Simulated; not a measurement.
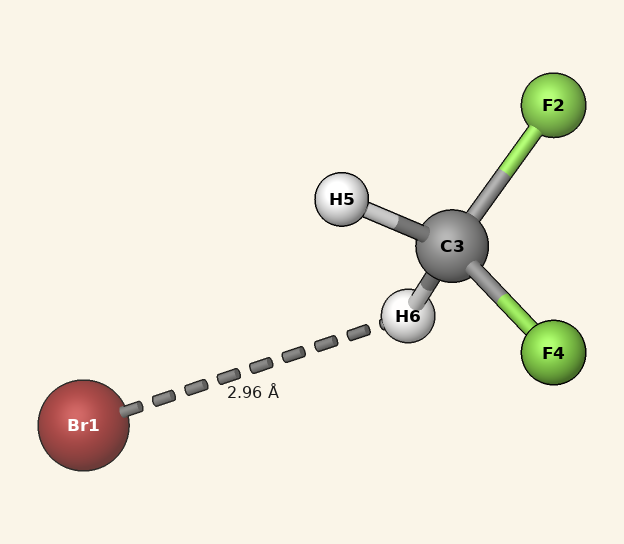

Two molecules or ions; the broken line marks their closest contact (measured against van der Waals radii). Charge −1, singlet. Geometry: a pair of rigid molecules at a changed separation. Program: an electronic-structure code.

Which two species are they?

Answer. Br and CH2F2 (`FCF.[Br-]`).

Give the counterpoise-corrected interaction energy (kJ/mol, monomers kept as in the pair) with RHF-CCSD(T) (frozen core)/def2-TZVPPD; ωB97M-V/def2-TZVPPD.

```csv
level,interaction energy (kJ/mol)
RHF-CCSD(T) (frozen core)/def2-TZVPPD,−42.0
ωB97M-V/def2-TZVPPD,−43.1
```

Time and hardware: 6 timed runs behind this needed 1.5 to 13 s of wall time each (median 3.3 s), on 4 threads of AMD EPYC 9R45. The hosts were shared with other jobs. The program was a development build.
